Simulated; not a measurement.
# (CH2)8 chain with thiolate ends, between Au (111) faces with adatoms

Wanted: the relaxed junction, T(E), conductance and thermopower.

Calculated with an electronic-structure code; DFT PBE, plane waves, PAW; relaxation of a junction, electrodes held but for their tips, in the first sound run; inputs show where later runs differ.

## (1) Starting point

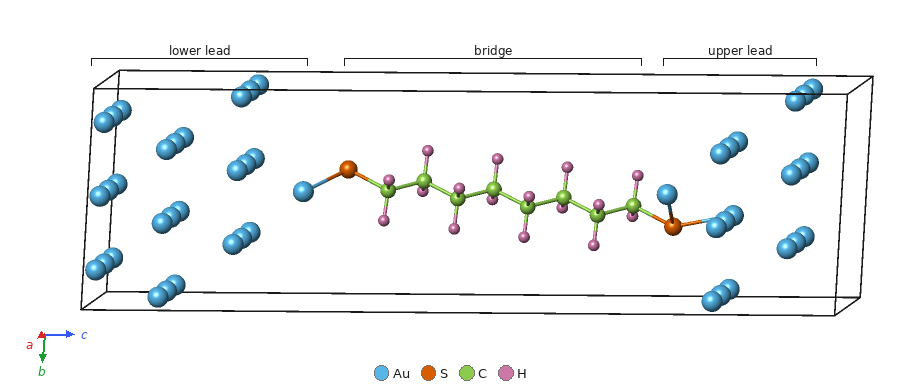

Start, viewed from the side, with the c axis across the page; gold blue, sulfur orange, carbon green, hydrogen pink. Bonds to atoms that aren't drawn are left out.

The cell holds 73 atoms: 47 Au, 2 S, 8 C and 16 H. Cell: a = 8.825 Å, b = 8.825 Å, c = 27.212 Å, α = 90.0°, β = 90.0°, γ = 60.0°. Electrodes: Au (111) 3x3 face with an adatom; the apex atoms were set 13.138 Å apart; the free molecule is SCCCCCCCCS. Regions: lower lead, 28 atoms (28 Au); bridge, 26 atoms (2 S, 8 C and 16 H); upper lead, 19 atoms (19 Au). The structure is stacked along c, and the current runs across the ab planes.

## (2) Relaxation of the scattering region

The bridge and the electrodes' tips relax, while 45 atoms stay at the lead's spacing, so that the ends still repeat as a lead. A lower cutoff serves here, since only the geometry is wanted.

input.yaml

```yaml
crystal:
  lattice:
    - [8.8246926292, 0.0, 0.0]
    - [4.4123463146, 7.6424079975, 0.0]
    - [0.0, 0.0, 27.2119539935]
  atoms:
    - { symbol: Au, position: [0.833333333, 0.833333333, 0.0] }
    - { symbol: Au, position: [0.833333333, 0.166666667, 0.0] }
    - { symbol: Au, position: [0.833333333, 0.5, 0.0] }
    - { symbol: Au, position: [0.166666667, 0.833333333, 0.0] }
    - { symbol: Au, position: [0.166666667, 0.166666667, 0.0] }
    - { symbol: Au, position: [0.166666667, 0.5, 0.0] }
    - { symbol: Au, position: [0.5, 0.833333333, 0.0] }
    - { symbol: Au, position: [0.5, 0.166666667, 0.0] }
    - { symbol: Au, position: [0.5, 0.5, 0.0] }
    - { symbol: Au, position: [0.944444444, 0.944444444, 0.08826184] }
    - { symbol: Au, position: [0.944444444, 0.277777778, 0.08826184] }
    - { symbol: Au, position: [0.944444444, 0.611111111, 0.08826184] }
    - { symbol: Au, position: [0.277777778, 0.944444444, 0.08826184] }
    - { symbol: Au, position: [0.277777778, 0.277777778, 0.08826184] }
    - { symbol: Au, position: [0.277777778, 0.611111111, 0.08826184] }
    - { symbol: Au, position: [0.611111111, 0.944444444, 0.08826184] }
    - { symbol: Au, position: [0.611111111, 0.277777778, 0.08826184] }
    - { symbol: Au, position: [0.611111111, 0.611111111, 0.08826184] }
    - { symbol: Au, position: [0.055555556, 0.055555556, 0.176523679] }
    - { symbol: Au, position: [0.055555556, 0.388888889, 0.176523679] }
    - { symbol: Au, position: [0.055555556, 0.722222222, 0.176523679] }
    - { symbol: Au, position: [0.388888889, 0.055555556, 0.176523679] }
    - { symbol: Au, position: [0.388888889, 0.388888889, 0.176523679] }
    - { symbol: Au, position: [0.388888889, 0.722222222, 0.176523679] }
    - { symbol: Au, position: [0.722222222, 0.055555556, 0.176523679] }
    - { symbol: Au, position: [0.722222222, 0.388888889, 0.176523679] }
    - { symbol: Au, position: [0.722222222, 0.722222222, 0.176523679] }
    - { symbol: Au, position: [0.5, 0.5, 0.25860719] }
    - { symbol: S, position: [0.354628099, 0.409893175, 0.311994348] }
    - { symbol: C, position: [0.392968375, 0.500181286, 0.367438392] }
    - { symbol: C, position: [0.310600285, 0.463221023, 0.411784704] }
    - { symbol: C, position: [0.342355887, 0.538642004, 0.458789571] }
    - { symbol: C, position: [0.260076499, 0.502392798, 0.503468249] }
    - { symbol: C, position: [0.291971372, 0.577585948, 0.550432492] }
    - { symbol: C, position: [0.209490697, 0.541521239, 0.595097038] }
    - { symbol: C, position: [0.241497001, 0.616646882, 0.642122026] }
    - { symbol: C, position: [0.158514831, 0.580224064, 0.686438484] }
    - { symbol: S, position: [0.196452395, 0.670301326, 0.742011002] }
    - { symbol: H, position: [0.337249914, 0.64121539, 0.362298516] }
    - { symbol: H, position: [0.534363832, 0.441803541, 0.372481755] }
    - { symbol: H, position: [0.169213551, 0.520862635, 0.406158185] }
    - { symbol: H, position: [0.365907679, 0.321650513, 0.416288293] }
    - { symbol: H, position: [0.483493066, 0.481303319, 0.464716916] }
    - { symbol: H, position: [0.287278099, 0.680222655, 0.45458403] }
    - { symbol: H, position: [0.315035115, 0.360828254, 0.507656337] }
    - { symbol: H, position: [0.118927086, 0.559831476, 0.497553503] }
    - { symbol: H, position: [0.433123631, 0.520027484, 0.556368477] }
    - { symbol: H, position: [0.237146768, 0.719127687, 0.54623339] }
    - { symbol: H, position: [0.068319685, 0.599179893, 0.589162917] }
    - { symbol: H, position: [0.264249578, 0.399977996, 0.599282711] }
    - { symbol: H, position: [0.186763456, 0.758138545, 0.637629022] }
    - { symbol: H, position: [0.382922851, 0.5584608, 0.647784431] }
    - { symbol: H, position: [0.213613358, 0.439276273, 0.691580781] }
    - { symbol: H, position: [0.017109585, 0.63922771, 0.681276365] }
    - { symbol: Au, position: [0.5, 0.5, 0.74139281] }
    - { symbol: Au, position: [0.277777778, 0.277777778, 0.823476321] }
    - { symbol: Au, position: [0.277777778, 0.611111111, 0.823476321] }
    - { symbol: Au, position: [0.277777778, 0.944444444, 0.823476321] }
    - { symbol: Au, position: [0.611111111, 0.277777778, 0.823476321] }
    - { symbol: Au, position: [0.611111111, 0.611111111, 0.823476321] }
    - { symbol: Au, position: [0.611111111, 0.944444444, 0.823476321] }
    - { symbol: Au, position: [0.944444444, 0.277777778, 0.823476321] }
    - { symbol: Au, position: [0.944444444, 0.611111111, 0.823476321] }
    - { symbol: Au, position: [0.944444444, 0.944444444, 0.823476321] }
    - { symbol: Au, position: [0.388888889, 0.388888889, 0.91173816] }
    - { symbol: Au, position: [0.388888889, 0.722222222, 0.91173816] }
    - { symbol: Au, position: [0.388888889, 0.055555556, 0.91173816] }
    - { symbol: Au, position: [0.722222222, 0.388888889, 0.91173816] }
    - { symbol: Au, position: [0.722222222, 0.722222222, 0.91173816] }
    - { symbol: Au, position: [0.722222222, 0.055555556, 0.91173816] }
    - { symbol: Au, position: [0.055555556, 0.388888889, 0.91173816] }
    - { symbol: Au, position: [0.055555556, 0.722222222, 0.91173816] }
    - { symbol: Au, position: [0.055555556, 0.055555556, 0.91173816] }
kpoints:
  mp_grid: { grid: [2, 2, 1] }
scf:
  occupations: { method: fermi_dirac, width: 0.1 }
hamiltonian:
  xc: pbe
relax:
  constraints:
    - { sites: [0, 1, 2, 3, 4, 5, 6, 7, 8, 9, 10, 11, 12, 13, 14, 15, 16, 17, 18, 19, 20, 21, 22, 23, 24, 25, 26, 55, 56, 57, 58, 59, 60, 61, 62, 63, 64, 65, 66, 67, 68, 69, 70, 71, 72] }
  f_tol: 0.06
  max_steps: 35
basis:
  ecutwfc: "350 eV"
```

Launch:

```bash
$ dft run input.yaml --threads 16 --pin off --max-ram 32768MiB --backend cpu --events-out ev --progress --plain --runs-dir out
```

Numbers of over 12 decimals in the logs are rounded to 6 here.

Log:

```text
Warning: basis.ecutwfc = 350 eV is below the records' recommended 420 eV, and the density's cutoff is lower with it unless basis.ecutrho_ratio is high enough to keep the records' density cutoff: compare with a run at a higher cutoff
Engine: dft, aarch64-unknown-linux-gnu
Pseudopotentials: kind: paw
Pseudopotential: Au, paw, valence charge 19, recommended cutoff 420 eV (normal), Au.paw
Pseudopotential: S, paw, valence charge 6, recommended cutoff 420 eV (normal), S.paw
Pseudopotential: C, paw, valence charge 4, recommended cutoff 420 eV (normal), C.paw
Pseudopotential: H, paw, valence charge 1, recommended cutoff 420 eV (normal), H.paw
Functional definition: PBE
  parameter kappa = 0.804
  parameter beta = 0.066725
  exchange = pbe_x(kappa = kappa, mu = beta*pi^2/3)
  correlation = pbe_c(beta = beta)
Crystal: 73 atoms, lattice volume = 1835.226 Å³
Basis set: ecut = 350 eV, 27401 PW (Γ), exchange–correlation on 108×108×360 points (8 copies of the dense FFT grid, shifted against one another)
Bands: 572, of which v1, the nominal top of the filled ones, is band 477 counted from 1 (476 counted from 0)
Symmetry: 1 space group operations
Space group: P1 (ITA 1), of the structure as read, at distance tolerance 1.2e-4 Å
k-points: 4
Non-local potential: Au, projectors of the file, l = 0: 3, l = 1: 2, l = 2: 2, l = 3: 1
Non-local potential: S, projectors of the file, l = 0: 2, l = 1: 2, l = 2: 2
Non-local potential: C, projectors of the file, l = 0: 2, l = 1: 2, l = 2: 1
Non-local potential: H, projectors of the file, l = 0: 2, l = 1: 1
PAW form: soft (Blöchl's): semilocal exchange-correlation on the pseudo side does not see the compensation charge
PAW one-centre angular grid: Au, 590 points (default); XC on 64 Gauss nodes
PAW one-centre angular grid: S, 110 points (default); XC on 64 Gauss nodes
PAW one-centre angular grid: C, 110 points (default); XC on 64 Gauss nodes
PAW one-centre angular grid: H, 110 points (default); XC on 64 Gauss nodes
Initial density: superposition of atomic densities (neutral atoms: chi_scale 0, normalization atom), corrected by the library's trained network
Initial wavefunctions: pseudopotential atomic-orbital guess
Functional: x = pbe(κ = 0.804, μ = 0.219515), c = pbe(β = 0.066725)
SCF iter   1: F=—  HF=-622078.108889 eV  |F-HF|=—  |Δ(HF+E_count)|=         —  Δρ=4.08e-3  dr2=4.59e0  ethr=1.77e-3  ⟨swp⟩=5.8  Hψ=8499  notcnv=0  defer=143
preconditioner: auto → LDOS  [metal: Δε(μ)=0.018 eV  Ē_g=8.788 eV  σ=0.100 eV  W_gap=0.05  n_scr=434 (ndim 8)  ℏωp=20.8 eV  f_vac=0.415  D(μ)=32.29/eV (n_scr^D=188)  β→1.0]
SCF iter   2: F=—  HF=-622077.943905 eV  |F-HF|=—  |Δ(HF+E_count)|=   1.65e-1  Δρ=2.83e-3  dr2=4.26e-1  ethr=4.81e-4  ⟨swp⟩=2.2  Hψ=2665  notcnv=0  defer=265
SCF iter   3: F=—  HF=-622077.904196 eV  |F-HF|=—  |Δ(HF+E_count)|=   3.97e-2  Δρ=9.24e-4  dr2=8.38e-2  ethr=4.47e-5  ⟨swp⟩=2.0  Hψ=3282  notcnv=0  defer=265
SCF iter   4: F=—  HF=-622077.899257 eV  |F-HF|=—  |Δ(HF+E_count)|=   4.94e-3  Δρ=3.14e-4  dr2=1.13e-2  ethr=8.79e-6  ⟨swp⟩=2.0  Hψ=3835  notcnv=0  defer=262
SCF iter   5: F=—  HF=-622077.898427 eV  |F-HF|=—  |Δ(HF+E_count)|=   8.30e-4  Δρ=1.37e-4  dr2=1.24e-3  ethr=1.18e-6  ⟨swp⟩=2.0  Hψ=3177  notcnv=0  defer=262
SCF iter   6: F=—  HF=-622077.898339 eV  |F-HF|=—  |Δ(HF+E_count)|=   8.83e-5  Δρ=5.02e-5  dr2=1.60e-4  ethr=1.30e-7  ⟨swp⟩=2.0  Hψ=3350  notcnv=0  defer=261
SCF iter   7: F=-622077.898300 eV  HF=-622077.898320 eV  |F-HF|=2.02e-5  |Δ(HF+E_count)|=   1.88e-5  Δρ=2.11e-5  dr2=2.43e-5  ethr=9.44e-9  ⟨swp⟩=2.0  Hψ=7266  notcnv=0
SCF 1 converged in 7 iterations: F = -622077.898300 eV  dr2 = 2.43e-5
  greatest PAW one-centre occupation: 1.001 electrons in one spin orbital (limit 2), on the Au atom at site 25 (counted from 0), in its partial waves of l = 0
relax step   1: F+E_penalty+E_count = -622077.89829994 eV  Δ(F+E_penalty+E_count) = +0.000e0 eV  max|allowed force component| = 1.801e0 eV/Å  Δτ_max = 0.0000 Å  (7 SCF iters, dr2 threshold 9.00e-5 eV, accepted)
[... from here on, the SCF cycles and remarks between the steps are left out ...]
relax step   2: F+E_penalty+E_count = -622078.34598334 eV  Δ(F+E_penalty+E_count) = -4.477e-1 eV  max|allowed force component| = 7.389e-1 eV/Å  Δτ_max = 0.1968 Å  (6 SCF iters, dr2 threshold 1.00e-4 eV, accepted)
relax step   3: F+E_penalty+E_count = -622078.50499641 eV  Δ(F+E_penalty+E_count) = -1.590e-1 eV  max|allowed force component| = 5.131e-1 eV/Å  Δτ_max = 0.2000 Å  (6 SCF iters, dr2 threshold 3.41e-5 eV, accepted)
relax step   4: F+E_penalty+E_count = -622078.61274623 eV  Δ(F+E_penalty+E_count) = -1.077e-1 eV  max|allowed force component| = 1.876e-1 eV/Å  Δτ_max = 0.1963 Å  (5 SCF iters, dr2 threshold 4.43e-5 eV, accepted)
relax step   5: F+E_penalty+E_count = -622078.67535225 eV  Δ(F+E_penalty+E_count) = -6.261e-2 eV  max|allowed force component| = 2.108e-1 eV/Å  Δτ_max = 0.2000 Å  (7 SCF iters, dr2 threshold 4.70e-6 eV, accepted)
relax step   6: F+E_penalty+E_count = -622078.72741162 eV  Δ(F+E_penalty+E_count) = -5.206e-2 eV  max|allowed force component| = 1.865e-1 eV/Å  Δτ_max = 0.1967 Å  (6 SCF iters, dr2 threshold 5.94e-6 eV, accepted)
[...]
E_local      = -1319972.661974  (includes V_loc(G=0)·N_el)
  E_nonlocal   = 3785.291049
  E_hartree    = 647953.531681
  E_xc         = -11409.826287
  E_vxc        = -13730.591819  (∫ρ·V_xc dr)
  E_paw        = -458220.060886  (= ΣΔE_a)
  E_vpaw       = -17073.366520  (= ΣTr[D̂ρ^β])
  E_aug_tail   = 0.130551  (compensation charges beyond the density's cutoff)
  E_ewald      = 486230.429051
  E_smearing   = -0.973957  (= −TS)
  E_closure    = -0.000000  (closes the sum)
  Σ components = -622078.946576   (vs F -622078.946576, Δ=0.00e0)
--- Forces (eV/Å), atoms counted from 1 ---
  atom   1  Au     0.02156137    -0.00924029    -0.03632547
  atom   2  Au     0.00526136    -0.01098987    -0.01263824
  atom   3  Au     0.02217737    -0.00487113    -0.00837550
  atom   4  Au     0.01913218     0.00160257     0.02432029
  atom   5  Au     0.03234725    -0.00702731     0.03617383
  atom   6  Au     0.00065367    -0.02247807     0.01233785
  atom   7  Au    -0.03497850     0.01309045     0.00668214
  atom   8  Au    -0.02627889     0.02315543    -0.00682964
  atom   9  Au    -0.01636013     0.00969751     0.07667535
  atom  10  Au     0.00391523    -0.00250078    -0.21907854
  atom  11  Au    -0.09400782     0.04782123    -0.18580908
  atom  12  Au     0.00735619    -0.00101349    -0.21832331
  atom  13  Au     0.00578788    -0.08579505    -0.17389453
  atom  14  Au     0.08081606     0.04206655    -0.15597226
  atom  15  Au    -0.02005546     0.01440965    -0.30803245
  atom  16  Au    -0.01070438     0.00161509    -0.23692048
  atom  17  Au     0.02619365    -0.00394346    -0.30015867
  atom  18  Au     0.01712348    -0.01550064    -0.31497509
  atom  19  Au     0.01039347     0.02306567     0.10765171
  atom  20  Au    -0.01096514    -0.02063723     0.10203936
  atom  21  Au    -0.07539736     0.03882262     0.13270581
  atom  22  Au    -0.01207659     0.00766486     0.06686850
  atom  23  Au    -0.29442032    -0.13393585     0.11270287
  atom  24  Au     0.03734733     0.22010689     0.22078394
[...]
atom  66  Au     0.02184181    -0.05264713     0.15157752
  atom  67  Au    -0.02888075     0.01804639     0.21932063
  atom  68  Au    -0.04794727     0.03139693     0.36141905
  atom  69  Au    -0.04863069    -0.02026042     0.21626759
  atom  70  Au    -0.00697315     0.04932667     0.21418291
  atom  71  Au    -0.03882595    -0.04577230     0.20994929
  atom  72  Au     0.07961029    -0.04469718     0.08123052
  atom  73  Au     0.01513445     0.04336260     0.20745893
  max |Σ_I F_I| component: 3.76e-4 eV/Å
--- Relaxed structure (33 steps of the walk, 32 accepted, 0 SCFs on fresh bases) ---
  F+E_penalty+E_count = -622078.94657638 eV   max|allowed force component| = 3.031e-2 eV/Å
  atoms:
    - { symbol: Au, position: [0.833333, 0.833333, 0.0] }
    - { symbol: Au, position: [0.833333333, 0.166667, 0.0] }
    - { symbol: Au, position: [0.833333, 0.5, 0.0] }
    - { symbol: Au, position: [0.166666667, 0.833333, 0.0] }
    - { symbol: Au, position: [0.166667, 0.166667, 0.0] }
    - { symbol: Au, position: [0.166667, 0.5, 0.0] }
    - { symbol: Au, position: [0.5, 0.833333, 0.0] }
    - { symbol: Au, position: [0.5, 0.166667, 0.0] }
    - { symbol: Au, position: [0.500000, 0.5, 0.0] }
    - { symbol: Au, position: [0.944444, 0.944444, 0.08826184] }
    - { symbol: Au, position: [0.944444, 0.277778, 0.08826184] }
    - { symbol: Au, position: [0.944444, 0.611111, 0.08826184] }
    - { symbol: Au, position: [0.277778, 0.944444, 0.08826184] }
    - { symbol: Au, position: [0.277778, 0.277778, 0.08826184] }
    - { symbol: Au, position: [0.277777778, 0.611111, 0.08826184] }
    - { symbol: Au, position: [0.611111, 0.944444, 0.08826184] }
    - { symbol: Au, position: [0.611111, 0.277778, 0.08826184] }
    - { symbol: Au, position: [0.611111111, 0.611111, 0.08826184] }
    - { symbol: Au, position: [0.055556, 0.055555556, 0.176524] }
    - { symbol: Au, position: [0.055556, 0.388889, 0.176524] }
    - { symbol: Au, position: [0.055556, 0.722222, 0.176524] }
    - { symbol: Au, position: [0.388889, 0.055555556, 0.176524] }
    - { symbol: Au, position: [0.388888889, 0.388889, 0.176524] }
    - { symbol: Au, position: [0.388889, 0.722222, 0.176524] }
[...]
- { symbol: S, position: [0.547835, 0.430463, 0.337322] }
    - { symbol: C, position: [0.346079, 0.571034, 0.371712] }
    - { symbol: C, position: [0.338070, 0.472884, 0.417029] }
    - { symbol: C, position: [0.219249, 0.595417, 0.457377] }
    - { symbol: C, position: [0.222000, 0.498067, 0.504361] }
    - { symbol: C, position: [0.182354, 0.610588, 0.550450] }
    - { symbol: C, position: [0.205164, 0.512881, 0.598934] }
    - { symbol: C, position: [0.244360, 0.602659, 0.641173] }
    - { symbol: C, position: [0.271322, 0.513722, 0.691045] }
    - { symbol: S, position: [0.368233, 0.607386, 0.732687] }
    - { symbol: H, position: [0.232009, 0.612744, 0.347711] }
    - { symbol: H, position: [0.350960, 0.688671, 0.382597] }
    - { symbol: H, position: [0.296797, 0.378681, 0.406005] }
    - { symbol: H, position: [0.471359, 0.394207, 0.432257] }
    - { symbol: H, position: [0.264869, 0.688230, 0.466370] }
    - { symbol: H, position: [0.084137, 0.675906, 0.443672] }
    - { symbol: H, position: [0.353668, 0.382135, 0.508615] }
    - { symbol: H, position: [0.130893, 0.447148, 0.501047] }
    - { symbol: H, position: [0.272406, 0.663570, 0.550621] }
    - { symbol: H, position: [0.049470, 0.725645, 0.548390] }
    - { symbol: H, position: [0.088200, 0.502543, 0.607066] }
    - { symbol: H, position: [0.315142, 0.377411, 0.595437] }
    - { symbol: H, position: [0.139438, 0.740321, 0.644313] }
    - { symbol: H, position: [0.363960, 0.606538, 0.631689] }
    - { symbol: H, position: [0.359634, 0.371586, 0.688875] }
    - { symbol: H, position: [0.147858, 0.537678, 0.707745] }
[...]
- { symbol: Au, position: [0.388889, 0.722222, 0.91173816] }
    - { symbol: Au, position: [0.388889, 0.055555556, 0.91173816] }
    - { symbol: Au, position: [0.722222, 0.388889, 0.91173816] }
    - { symbol: Au, position: [0.722222, 0.722222, 0.91173816] }
    - { symbol: Au, position: [0.722222222, 0.055555556, 0.91173816] }
    - { symbol: Au, position: [0.055556, 0.388889, 0.91173816] }
    - { symbol: Au, position: [0.055556, 0.722222, 0.91173816] }
    - { symbol: Au, position: [0.055556, 0.055555556, 0.91173816] }
[key lines of the parts left out:]
SCF converged after 7 iterations
Free energy (F): -622078.946576 eV
Fermi energy:    7.057816 eV
```

It took 17 min on 16 threads of Arm Neoverse N1, shared host; peak memory 12 GiB; 4.3 h of CPU time.

This run has no spin polarisation although its electron count is odd.

(Part 1 of 3 ends here.)

[Logs are printed without paths, hosts, clocks, repeated set-up lines and the standing remarks that a program may print on its own settings, such as how far it seeks lower states.]

[Hosts, paths, dates, database ids (printed as entryN), source tags and the programs' standing remarks are cut or masked in the printed files.]
